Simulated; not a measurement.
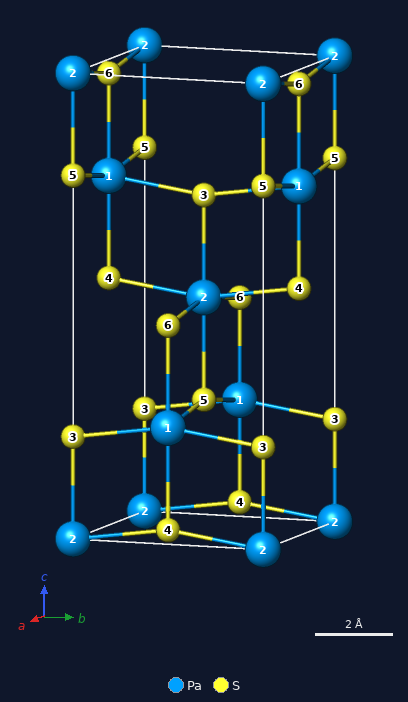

*The structure as given in the input (ball-and-stick view of the cell 2 times as large as that of the calculation, set on its symmetry axes, seen slightly off an axis; atoms are numbered from 1 in the order of the input).*

Near neighbours in the crystal (not all of them lie inside the picture): Pa has 6 S at 2.70 to 2.72 Å; S has 3 Pa at 2.70 to 2.72 Å.

**Geometry relaxation of PaS2 (part 1 of 2)**

PaS2 (I4₁/amd, 6 atoms in the cell), computed with DFT PBE, scalar-relativistic, plane waves, PAW, spin-polarised.

The structure was built on a prototype by a generator; it need not be a known phase. It belongs to a series of runs on one base structure; here: volume 29.409 Å³/atom. Figures and captions count atoms from 1; the log counts them from 0 in places.

Input file
```yaml
crystal:
  lattice:
    - [-2.6697266883, 2.6697266883, 6.1892754173]
    - [2.6697266883, -2.6697266883, 6.1892754173]
    - [2.6697266883, 2.6697266883, -6.1892754173]
  atoms:
    - { symbol: Pa, position: [0.75, 0.25, 0.5], spin: 0.83 }
    - { symbol: Pa, position: [0.0, 0.0, 0.0], spin: 0.83 }
    - { symbol: S, position: [0.2196630436, 0.2196630436, 0.0] }
    - { symbol: S, position: [0.5303369564, 1.0303369564, 0.5] }
    - { symbol: S, position: [0.7803369564, 0.7803369564, 0.0] }
    - { symbol: S, position: [-0.0303369564, 0.4696630436, 0.5] }
basis:
  ecutwfc: 420
  ecutrho_ratio: 4
kpoints:
  mp_grid: { grid: [6, 6, 6] }
hamiltonian:
  xc: pbe
scf:
  occupations: { method: gaussian, width: 0.05 }
output:
  forces: true
  stress: true
  eigenvalues: true
  populations: true
magnetization:
  spin_polarized: true
relax:
  f_tol: 0.01
  max_steps: 40
  cell: { stress_tol: 0.1, fix: [volume] }
```

Run as:
```bash
dft run input.yaml --threads 4 --pin off --max-ram 8192MiB --backend cpu --events-out ev --progress --plain --runs-dir out
```

Log
```
Warning: where an SCF of this run starts from atoms to list the orders of its open shells, Pa (sites 0, 1, from 0) starts with 1.24 μB on its 5f shell, in the place of the 0.83 μB that the deck gives it: an open f shell starts with all that it can hold by Hund's first rule. To start from spheres of the given moment, type scf.initial_density.shell_occupations: []
Pa: projections on atomic orbitals take those of the free atom [Xe 4f14 5d10] 5f2 6s2 6p6 6d1 7s2, of charge +0.00 (hamiltonian.pseudopotentials.projection_atoms); the dataset's partial waves leave at most 6.5e-5 of an orbital's norm unspanned inside its sphere
band count auto-derived: 43 (N_el = 50.0; filled up to band 25; 32 by the electrons, moments and atoms)
Engine: dft, x86_64-unknown-linux-gnu
Pseudopotentials: kind: paw
Pseudopotential: Pa, paw, valence charge 13, recommended cutoff 420 eV (normal), Pa.paw
Pseudopotential: S, paw, valence charge 6, recommended cutoff 420 eV (normal), S.paw
Functional definition: PBE
  parameter kappa = 0.804
  parameter beta = 0.06672455060314922
  exchange = pbe_x(kappa = kappa, mu = beta*pi^2/3)
  correlation = pbe_c(beta = beta)
Crystal: 6 atoms, lattice volume = 176.455 Å³
Basis set: ecut = 420 eV, 3413 PW (Γ), exchange–correlation on 100×100×100 points (8 copies of the dense FFT grid, shifted against one another)
Bands: 43, of which v1, the nominal top of the filled ones, is band 25 counted from 1 (24 counted from 0)
Symmetry: 16 space group operations
Space group: I41/amd (ITA 141), of the structure as read, at distance tolerance 5.6e-5 Å
Magnetic group: BNS 141.551 (UNI 1211), of the structure as read, at distance tolerance 5.6e-5 Å
k-points: 30 of 216
Non-local potential: Pa, projectors of the file, l = 0: 3, l = 1: 2, l = 2: 2, l = 3: 3
Non-local potential: S, projectors of the file, l = 0: 2, l = 1: 2, l = 2: 2
PAW form: soft (Blöchl's): semilocal exchange-correlation on the pseudo side does not see the compensation charge
PAW one-centre angular grid: Pa, 590 points (default); XC on 64 Gauss nodes
PAW one-centre angular grid: S, 110 points (default); XC on 64 Gauss nodes
Initial density: superposition of atomic densities (chi_scale 0.1, normalization cell, long waves kept (reshape's long-wave potential 0.00 eV rms))
Starting moments: Σ|m| = 1.66 μB on 2 of 6 sites
Initial wavefunctions: pseudopotential atomic-orbital guess
Functional: x = pbe(κ = 0.804, μ = 0.2195149727645171), c = pbe(β = 0.06672455060314922)
SCF iter   1: F=—  HF=-30914.140943 eV  |F-HF|=—  |Δ(HF+E_count)|=         —  Δρ=3.93e-2 (↑3.93e-2 ↓2.89e-2)  dr2=2.90e0  dr2_m=1.44e0  M=0.190 μB ∫|m|=0.355 μB  β_m=0.30  ethr=3.10e-3  ⟨swp⟩=6.0  Hψ=10754  notcnv=0
Mixer restart at iter 1: flushing history
preconditioner: auto → Kerker (q_TF=auto, 2.211 Å⁻¹)  [metal: Δε(μ)=0.019 eV  Ē_g=7.076 eV  σ=0.050 eV  W_gap=0.21  n_scr=32 (ndim 8)  ℏωp=16.3 eV  f_vac=0.026  D(μ)=6.40/eV (n_scr^D=36)]
spin=Collinear: Kerker preconditioning applied to the charge; magnetization (m = ρ↑ − ρ↓) channel mixes plain (no charge-response kernel on spin).
SCF iter   2: F=—  HF=-30913.641962 eV  |F-HF|=—  |Δ(HF+E_count)|=   4.99e-1  Δρ=2.80e-2 (↑2.80e-2 ↓2.21e-2)  dr2=1.59e0  dr2_m=7.75e-1  M=0.107 μB ∫|m|=0.249 μB  β_m=0.65  ethr=3.10e-3  ⟨swp⟩=2.0  Hψ=3533  notcnv=0  defer=539
SCF iter   3: F=—  HF=-30913.227402 eV  |F-HF|=—  |Δ(HF+E_count)|=   4.15e-1  Δρ=3.36e-3 (↑3.36e-3 ↓3.18e-3)  dr2=2.06e-1  dr2_m=1.81e-4  M=0.003 μB ∫|m|=0.035 μB  β_m=0.82  ethr=3.10e-3  ⟨swp⟩=2.1  Hψ=4022  notcnv=0  defer=565
SCF iter   4: F=—  HF=-30913.273127 eV  |F-HF|=—  |Δ(HF+E_count)|=   4.57e-2  Δρ=1.86e-3 (↑1.37e-3 ↓1.86e-3)  dr2=6.97e-2  dr2_m=2.24e-4  M=0.001 μB ∫|m|=0.009 μB  β_m=0.91  ethr=4.13e-4  ⟨swp⟩=3.2  Hψ=4834  notcnv=0  defer=494
SCF iter   5: F=—  HF=-30913.262842 eV  |F-HF|=—  |Δ(HF+E_count)|=   1.03e-2  Δρ=7.41e-4 (↑7.41e-4 ↓6.93e-4)  dr2=5.15e-3  dr2_m=1.58e-5  M=0.000 μB ∫|m|=0.006 μB  β_m=0.96  ethr=1.39e-4  ⟨swp⟩=2.8  Hψ=4883  notcnv=0  defer=472
SCF iter   6: F=—  HF=-30913.274124 eV  |F-HF|=—  |Δ(HF+E_count)|=   1.13e-2  Δρ=4.30e-4 (↑3.41e-4 ↓4.30e-4)  dr2=1.81e-3  dr2_m=7.84e-6  M=-0.001 μB ∫|m|=0.002 μB  β_m=0.98  ethr=1.03e-5  ⟨swp⟩=2.2  Hψ=5017  notcnv=0  defer=427
SCF iter   7: F=—  HF=-30913.277062 eV  |F-HF|=—  |Δ(HF+E_count)|=   2.94e-3  Δρ=1.04e-4 (↑1.04e-4 ↓8.31e-5)  dr2=8.76e-5  dr2_m=9.99e-7  M=-0.000 μB ∫|m|=0.001 μB  β_m=0.99  ethr=3.61e-6  ⟨swp⟩=2.0  Hψ=4731  notcnv=0  defer=427
SCF iter   8: F=—  HF=-30913.277248 eV  |F-HF|=—  |Δ(HF+E_count)|=   1.87e-4  Δρ=3.14e-5 (↑2.74e-5 ↓3.14e-5)  dr2=1.03e-5  dr2_m=8.12e-8  M=0.000 μB ∫|m|=0.000 μB  β_m=0.99  ethr=1.75e-7  ⟨swp⟩=2.4  Hψ=4046  notcnv=0  defer=427
SCF iter   9: F=—  HF=-30913.277276 eV  |F-HF|=—  |Δ(HF+E_count)|=   2.78e-5  Δρ=1.03e-5 (↑8.37e-6 ↓1.03e-5)  dr2=1.01e-6  dr2_m=4.38e-9  M=0.000 μB ∫|m|=0.000 μB  β_m=1.00  ethr=2.07e-8  ⟨swp⟩=2.0  Hψ=3592  notcnv=0  defer=427
SCF iter  10: F=—  HF=-30913.277279 eV  |F-HF|=—  |Δ(HF+E_count)|=   2.29e-6  Δρ=2.91e-6 (↑2.64e-6 ↓2.91e-6)  dr2=7.91e-8  dr2_m=1.95e-10  M=0.000 μB ∫|m|=0.000 μB  β_m=1.00  ethr=2.02e-9  ⟨swp⟩=2.0  Hψ=4125  notcnv=0  defer=427
SCF iter  11: F=-30913.277279 eV  HF=-30913.277279 eV  |F-HF|=3.94e-9  |Δ(HF+E_count)|=   2.00e-7  Δρ=1.46e-6 (↑1.46e-6 ↓1.42e-6)  dr2=2.57e-8  dr2_m=3.65e-12  M=-0.000 μB ∫|m|=0.000 μB  ethr=1.58e-10  ⟨swp⟩=8.5  Hψ=11860  notcnv=0
WARN: the starting moments were not kept: the SCF closed with an absolute magnetisation of 3.8e-6 μB, where they sum to 1.66 μB in size (2 sites). That is at most 0.1 of that sum. Measured as dr2_m measures the in/out step, that magnetisation stands 8.9e-13 eV from none, at or under the dr2_threshold of 1.0e-7 eV: it is no larger than a step whose dr2_m would equal this threshold. The system may hold no moment; this SCF shows only that its start led to no more than that. To try another start: raise the starting moments (crystal.atoms[].spin, magnetization.per_species, magnetization.initial_magnetization, or on a non-collinear deck that types none of these the spinor_matrix: blocks that start its atoms; where the total moment is fixed, keep their sum and leave initial_magnetization as it is; typed ones take the place of any that the run laid by itself, positive ones on a crystal's lanthanoids without a Hubbard term where scf.initial_density.shell_occupations: [] is typed) or, if the notice of its spin-set hold's release reads "site moments contracting" or "site moments show no strong build", lengthen the hold (scf.mixing.spin_hold: { on: { confirm: 4 } }). Each may lead to a state that holds a moment. A second SCF, from the converged charge density, with the starting moments and any scf.initial_density.shell_occupations laid on it anew, would have followed, and was not run: the deck does not ask for one (magnetization.retry_lost_moments is false, the default). To let it run, set magnetization.retry_lost_moments: true and run the deck again, where that key's refused combinations let it; where memory then withholds it, that run's warning says so.
SCF 1 converged in 11 iterations: F = -30913.277279 eV  dr2 = 2.57e-8
  greatest PAW one-centre occupation: 0.984 electrons in one spin orbital (limit 2), on the Pa atom at site 1 (counted from 0), in its partial waves of l = 0
relax step   1: F+E_penalty+E_count = -30913.27727874 eV  Δ(F+E_penalty+E_count) = +0.000e0 eV  max|allowed force component| = 1.063e-1 eV/Å  Δτ_max = 0.0000 Å  P = -0.830 GPa  Ω = 176.455 Å³  fix = [volume]  reactions: volume -0.830 GPa  (11 SCF iters, dr2 threshold 1.00e-7 eV, accepted)
Basis set: ecut = 420 eV, 3437 PW (Γ), exchange–correlation on 100×100×100 points (8 copies of the dense FFT grid, shifted against one another)
Initial density: handed on by an earlier stage of this run
Starting moments: Σ|m| = 1.66 μB on 2 of 6 sites; this step starts from the density that it was given
Initial wavefunctions: those handed on with the density
iter 1 solved again at ethr=1.47e-5 eV; its pass at ethr=3.10e-3 eV (dr2=7.37e-3 eV) is discarded
SCF iter   1: F=—  HF=-30913.278250 eV  |F-HF|=—  |Δ(HF+E_count)|=         —  Δρ=9.03e-4 (↑8.66e-4 ↓9.03e-4)  dr2=8.46e-3  dr2_m=3.08e-6  M=-0.000 μB ∫|m|=0.003 μB  β_m=0.65  ethr=1.47e-5  ⟨swp⟩=1.9  Hψ=12214  notcnv=0
preconditioner: auto → Resta (q_TF=auto, 2.211 Å⁻¹)  ε∞=4.4  [insulator: Δε(μ)=0.151 eV  Ē_g=10.303 eV  σ=0.050 eV  W_gap=0.96  n_scr=32 (ndim 8)  ℏωp=19.0 eV  f_vac=0.083  D(μ)=0.52/eV (n_scr^D=0)  ε∞_Penn≈4.4]
spin=Collinear: Resta preconditioning applied to the charge; magnetization (m = ρ↑ − ρ↓) channel mixes plain (no charge-response kernel on spin).
SCF iter   2: F=—  HF=-30913.276593 eV  |F-HF|=—  |Δ(HF+E_count)|=   1.66e-3  Δρ=3.61e-4 (↑3.51e-4 ↓3.61e-4)  dr2=1.00e-3  dr2_m=7.96e-7  M=-0.000 μB ∫|m|=0.001 μB  β_m=0.63  ethr=1.47e-5  ⟨swp⟩=2.2  Hψ=3335  notcnv=0
SCF iter   3: F=—  HF=-30913.276529 eV  |F-HF|=—  |Δ(HF+E_count)|=   6.44e-5  Δρ=9.42e-5 (↑9.41e-5 ↓9.42e-5)  dr2=6.07e-5  dr2_m=8.49e-8  M=-0.000 μB ∫|m|=0.001 μB  β_m=0.79  ethr=2.01e-6  ⟨swp⟩=2.2  Hψ=3470  notcnv=0
SCF iter   4: F=—  HF=-30913.276583 eV  |F-HF|=—  |Δ(HF+E_count)|=   5.45e-5  Δρ=2.55e-5 (↑2.45e-5 ↓2.55e-5)  dr2=5.07e-6  dr2_m=5.41e-9  M=-0.000 μB ∫|m|=0.000 μB  β_m=0.89  ethr=1.21e-7  ⟨swp⟩=2.0  Hψ=3969  notcnv=0
SCF iter   5: F=—  HF=-30913.276592 eV  |F-HF|=—  |Δ(HF+E_count)|=   8.83e-6  Δρ=1.08e-5 (↑1.07e-5 ↓1.08e-5)  dr2=1.63e-6  dr2_m=2.16e-10  M=-0.000 μB ∫|m|=0.000 μB  β_m=0.92  ethr=1.01e-8  ⟨swp⟩=2.0  Hψ=4118  notcnv=0
SCF iter   6: F=—  HF=-30913.276593 eV  |F-HF|=—  |Δ(HF+E_count)|=   1.18e-6  Δρ=1.86e-6 (↑1.85e-6 ↓1.86e-6)  dr2=2.85e-8  dr2_m=1.40e-11  M=0.000 μB ∫|m|=0.000 μB  β_m=0.96  ethr=3.26e-9  ⟨swp⟩=2.0  Hψ=4119  notcnv=0
SCF iter   7: F=-30913.276593 eV  HF=-30913.276593 eV  |F-HF|=7.89e-10  |Δ(HF+E_count)|=   1.71e-8  Δρ=5.45e-7 (↑5.37e-7 ↓5.45e-7)  dr2=3.44e-9  dr2_m=5.52e-13  M=0.000 μB ∫|m|=0.000 μB  ethr=5.70e-11  ⟨swp⟩=1.7  Hψ=7925  notcnv=0
the starting moments were not kept: the SCF closed with an absolute magnetisation of 1.5e-6 μB, where they sum to 1.66 μB in size (2 sites). That is at most 0.1 of that sum. Measured as dr2_m measures the in/out step, that magnetisation stands 2.6e-13 eV from none, at or under the dr2_threshold of 6.0e-7 eV: it is no larger than a step whose dr2_m would equal this threshold.
SCF 2 converged in 7 iterations: F = -30913.276593 eV  dr2 = 3.44e-9
relax step   2: F+E_penalty+E_count = -30913.27659321 eV  Δ(F+E_penalty+E_count) = +6.855e-4 eV  max|allowed force component| = 1.333e-1 eV/Å  Δτ_max = 0.0242 Å  P = -1.341 GPa  Ω = 176.455 Å³  energy of the carried Pulay correction = -3.519e-18 eV  fix = [volume]  (7 SCF iters, dr2 threshold 6.00e-7 eV, rejected (line search))
Basis set: ecut = 420 eV, 3421 PW (Γ), exchange–correlation on 100×100×100 points (8 copies of the dense FFT grid, shifted against one another)
iter 1 solved again at ethr=4.92e-6 eV; its pass at ethr=3.10e-3 eV (dr2=2.46e-3 eV) is discarded
SCF iter   1: F=—  HF=-30913.282058 eV  |F-HF|=—  |Δ(HF+E_count)|=         —  Δρ=5.53e-4 (↑5.37e-4 ↓5.53e-4)  dr2=3.20e-3  dr2_m=5.98e-7  M=0.000 μB ∫|m|=0.001 μB  β_m=0.65  ethr=4.92e-6  ⟨swp⟩=2.5  Hψ=12114  notcnv=0
preconditioner: auto → Resta (q_TF=auto, 2.211 Å⁻¹)  ε∞=4.4  [insulator: Δε(μ)=0.143 eV  Ē_g=10.340 eV  σ=0.050 eV  W_gap=0.95  n_scr=32 (ndim 8)  ℏωp=19.0 eV  f_vac=0.085  D(μ)=0.54/eV (n_scr^D=0)  ε∞_Penn≈4.4]
spin=Collinear: Resta preconditioning applied to the charge; magnetization (m = ρ↑ − ρ↓) channel mixes plain (no charge-response kernel on spin).
SCF iter   2: F=—  HF=-30913.281529 eV  |F-HF|=—  |Δ(HF+E_count)|=   5.29e-4  Δρ=2.30e-4 (↑2.26e-4 ↓2.30e-4)  dr2=4.14e-4  dr2_m=1.54e-7  M=0.000 μB ∫|m|=0.001 μB  β_m=0.65  ethr=4.92e-6  ⟨swp⟩=2.0  Hψ=3259  notcnv=0
SCF iter   3: F=—  HF=-30913.281543 eV  |F-HF|=—  |Δ(HF+E_count)|=   1.40e-5  Δρ=5.91e-5 (↑5.91e-5 ↓5.90e-5)  dr2=2.41e-5  dr2_m=1.57e-8  M=0.000 μB ∫|m|=0.000 μB  β_m=0.82  ethr=8.28e-7  ⟨swp⟩=2.1  Hψ=3414  notcnv=0
SCF iter   4: F=—  HF=-30913.281571 eV  |F-HF|=—  |Δ(HF+E_count)|=   2.75e-5  Δρ=1.39e-5 (↑1.35e-5 ↓1.39e-5)  dr2=1.60e-6  dr2_m=6.71e-10  M=0.000 μB ∫|m|=0.000 μB  β_m=0.91  ethr=4.82e-8  ⟨swp⟩=2.0  Hψ=4072  notcnv=0
SCF iter   5: F=—  HF=-30913.281574 eV  |F-HF|=—  |Δ(HF+E_count)|=   3.25e-6  Δρ=6.24e-6 (↑6.22e-6 ↓6.24e-6)  dr2=5.74e-7  dr2_m=1.22e-11  M=-0.000 μB ∫|m|=0.000 μB  β_m=0.88  ethr=3.20e-9  ⟨swp⟩=2.0  Hψ=4118  notcnv=0
SCF iter   6: F=—  HF=-30913.281574 eV  |F-HF|=—  |Δ(HF+E_count)|=   3.56e-7  Δρ=1.34e-6 (↑1.33e-6 ↓1.34e-6)  dr2=1.17e-8  dr2_m=8.31e-12  M=-0.000 μB ∫|m|=0.000 μB  β_m=0.94  ethr=1.15e-9  ⟨swp⟩=2.0  Hψ=4116  notcnv=0
SCF iter   7: F=—  HF=-30913.281574 eV  |F-HF|=—  |Δ(HF+E_count)|=   1.03e-8  Δρ=2.35e-7 (↑2.35e-7 ↓2.35e-7)  dr2=7.95e-10  dr2_m=3.44e-13  M=-0.000 μB ∫|m|=0.000 μB  β_m=0.97  ethr=2.35e-11  ⟨swp⟩=2.2  Hψ=3683  notcnv=0
SCF iter   8: F=—  HF=-30913.281574 eV  |F-HF|=—  |Δ(HF+E_count)|=  9.46e-10  Δρ=1.01e-7 (↑1.01e-7 ↓1.01e-7)  dr2=1.11e-10  dr2_m=1.88e-14  M=-0.000 μB ∫|m|=0.000 μB  β_m=0.99  ethr=1.59e-12  ⟨swp⟩=2.0  Hψ=3974  notcnv=0
iter 9 did not close the SCF: its close was put off until two iterations running show no level that it waits for move by more than its bar (scf_convergence_deferred on its scf_iter line)
SCF iter   9: F=-30913.281574 eV  HF=-30913.281574 eV  |F-HF|=1.82e-11  |Δ(HF+E_count)|=  2.04e-10  Δρ=1.84e-8 (↑1.83e-8 ↓1.84e-8)  dr2=4.17e-12  dr2_m=1.20e-15  M=0.000 μB ∫|m|=0.000 μB  β_m=0.99  ethr=1.00e-12  ⟨swp⟩=3.1  Hψ=8455  notcnv=0
iter 10 did not close the SCF: its close was put off until two iterations running show no level that it waits for move by more than its bar (scf_convergence_deferred on its scf_iter line)
SCF iter  10: F=-30913.281574 eV  HF=-30913.281574 eV  |F-HF|=1.09e-11  |Δ(HF+E_count)|=  3.64e-12  Δρ=1.11e-8 (↑1.11e-8 ↓1.09e-8)  dr2=1.27e-12  dr2_m=1.22e-16  M=0.000 μB ∫|m|=0.000 μB  β_m=1.00  ethr=1.00e-12  ⟨swp⟩=2.0  Hψ=5878  notcnv=0
SCF iter  11: F=-30913.281574 eV  HF=-30913.281574 eV  |F-HF|=0.00e0  |Δ(HF+E_count)|=  1.82e-11  Δρ=3.05e-9 (↑3.05e-9 ↓3.04e-9)  dr2=1.09e-13  dr2_m=3.42e-18  M=0.000 μB ∫|m|=0.000 μB  ethr=1.00e-12  ⟨swp⟩=1.0  Hψ=5400  notcnv=0
the starting moments were not kept: the SCF closed with an absolute magnetisation of 5.6e-9 μB, where they sum to 1.66 μB in size (2 sites). That is at most 0.1 of that sum. Measured as dr2_m measures the in/out step, that magnetisation stands 3.2e-18 eV from none, at or under the dr2_threshold of 2.4e-10 eV: it is no larger than a step whose dr2_m would equal this threshold.
SCF 3 converged in 11 iterations: F = -30913.281574 eV  dr2 = 1.09e-13
relax step   3: F+E_penalty+E_count = -30913.28157421 eV  Δ(F+E_penalty+E_count) = -4.295e-3 eV  max|allowed force component| = 1.657e-2 eV/Å  Δτ_max = 0.0067 Å  P = -0.990 GPa  Ω = 176.455 Å³  fix = [volume]  reactions: volume -0.990 GPa  (11 SCF iters, accepted)
iter 1 solved again at ethr=1.77e-7 eV; its pass at ethr=3.10e-3 eV (dr2=8.84e-5 eV) is discarded
```

Cost: the PBE fixed-volume relaxation behind this (6 atoms in its input) took 53 s (wall time) on 4 threads of Intel Xeon Platinum 8488C (Sapphire Rapids), with a peak memory of 0.91 GiB. The host was shared, and the program was a development build.
